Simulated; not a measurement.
# KRu: from a guess to a relaxed structure, part 3 of 3

Where does this trial cell of KRu go when cell and atoms are let free?

DFT PBE, scalar-relativistic, plane waves, PAW. The steps go on from the part before.

### 8 Relaxing again on a mesh for the new cell

File input.yaml:

```yaml
crystal:
  lattice:
    - [0.0, 3.3596147183, 3.3596147183]
    - [3.3596147183, 0.0, 3.3596147183]
    - [3.3596147183, 3.3596147183, 0.0]
  atoms:
    - { symbol: K, position: [0.5, 0.5, 0.5] }
    - { symbol: Ru, position: [0.0, 0.0, 0.0], spin: 2.97 }
basis:
  ecutwfc: 420
kpoints:
  mp_grid: { grid: [14, 14, 14] }
hamiltonian:
  xc: pbe
scf:
  occupations: { method: gaussian, width: 0.1 }
output:
  forces: true
  stress: true
  eigenvalues: true
  populations: true
  write_density: true
  write_potential: true
  elf: true
  volumetric_format: npy
magnetization:
  spin_polarized: true
relax:
  adjacent_minimum: "off"
  f_tol: 0.01
  max_steps: 80
  cell: { stress_tol: 0.05 }
```

Started as:

```console
$ dft run input.yaml --threads 1 --pin off --max-ram 2048MiB --backend cpu --events-out ev --progress --plain --runs-dir out
```

Standard output (excerpt; [...] marks lines left out):

```text
Warning: RAYON_NUM_THREADS=1 ignored (pool sized by the plan → 1); use --threads N
[...]
Pseudopotentials: kind: paw
Pseudopotential: K, paw, valence charge 9, recommended cutoff 420 eV (normal), K.paw
Pseudopotential: Ru, paw, valence charge 16, recommended cutoff 420 eV (normal), Ru.paw
Functional definition: PBE
[...]
Crystal: 2 atoms, lattice volume = 75.840 Å³
[...]
  cell:  # Å, volume = 75.8400 Å³
    - [0.0, 3.3596147183, 3.3596147183]
    - [3.3596147183, 0.0, 3.3596147183]
    - [3.3596147183, 3.3596147183, 0.0]
  atoms:
    - { symbol: K, position: [0.5, 0.5, 0.5] }
    - { symbol: Ru, position: [0.0, 0.0, 0.0] }
--- Löwdin populations: 2 sites ---
  site symbol       q [e]    m [muB]
     0      K      8.5497    -0.0139
     1     Ru     16.3511     3.0421
  spilling = 0.003971 (of n_electrons = 25.000000)
```

It took 45 s on 1 thread of Arm Neoverse V2, shared host; peak memory 0.51 GiB.

The steps of the relaxation:

| step | E - E(step 1) (eV/cell) | largest force component (eV/Å) | pressure (GPa) | volume (Å³) |
| --- | --- | --- | --- | --- |
| 1 | 0.0000 | 0.0000 | 0.02 | 75.84 |
| 2 | 0.0000 | 0.0000 | 0.02 | 75.84 |

Step 1 is the start. Step 2 repeats the geometry before it on a plane-wave basis chosen anew for that cell, so its energy need not be comparable with the rows above.

Lengths and angles in the start's conventional setting:

|  | before | after | change |
| --- | --- | --- | --- |
| a (Å) | 6.719 | 6.719 | 0.0 % |
| b (Å) | 6.719 | 6.719 | 0.0 % |
| c (Å) | 6.719 | 6.719 | 0.0 % |
| volume (Å³/atom) | 37.92 | 37.92 | 0.0 % |
| shortest distance (Å) | 3.360 | 3.360 | 0.0 % |
| space group (0.01 Å) | Fm-3m | Fm-3m | same |

Forces and stress were held to the start's 48 operations: a distortion of lower symmetry was not tested.

Site by site:

```
atom  moment in the atom's sphere (μB)  Löwdin electrons
  K1                              0.05              8.55
 Ru2                              2.70             16.35
```

The maps below are laid out on this run's own conventional cell (a, b, c = 6.719, 6.719, 6.719 Å).

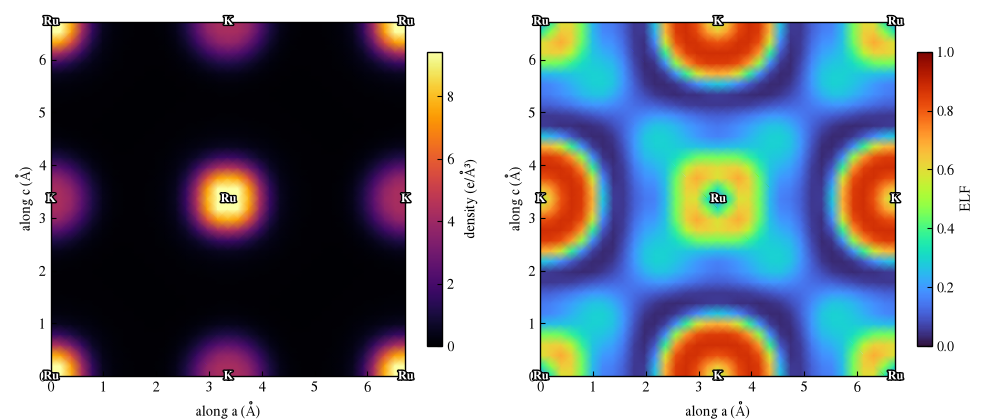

Density (left) and ELF (right) in a lattice plane of the grid's cell (edges 6.72 and 6.72 Å, at 0.000 of the third edge), which holds K and Ru. Only atoms in the plane are labelled. Both are smooth fields of the valence electrons: close to the nuclei they are not physical.

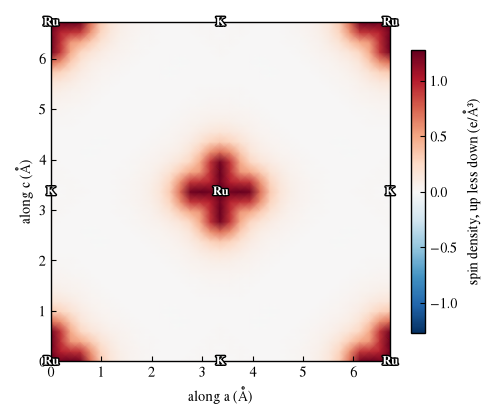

Spin density in a lattice plane of the grid's cell (edges 6.72 and 6.72 Å, at 0.000 of the third edge), which holds K and Ru.

### 9 Results

The summary covers parts 1 to 3. Changes of volume or cell count from the first structure of part 1.

| quantity | value |
| --- | --- |
| symmetry at the end (tolerance 0.05 Å) | space group Fm-3m (No. 225) |
| conventional cell | a = 6.719 Å, b = 6.719 Å, c = 6.719 Å, α = 90.00°, β = 90.00°, γ = 90.00° |
| volume | 37.92 Å³/atom |
| energy over the elements | +2.42 eV/atom |
| gap on the mesh | none (metal) |
| total moment | 3.00 μB/cell |

**Reading.** The symmetry goes from space group I4/mmm (No. 139) to space group Fm-3m (No. 225), and the volume per atom grows by 41.3 % from the first guess. The formation energy is positive, so the separate elements lie lower. No finished test with a distortion of lower symmetry is shown, so the end may be a saddle point. Other magnetic orders were not searched.
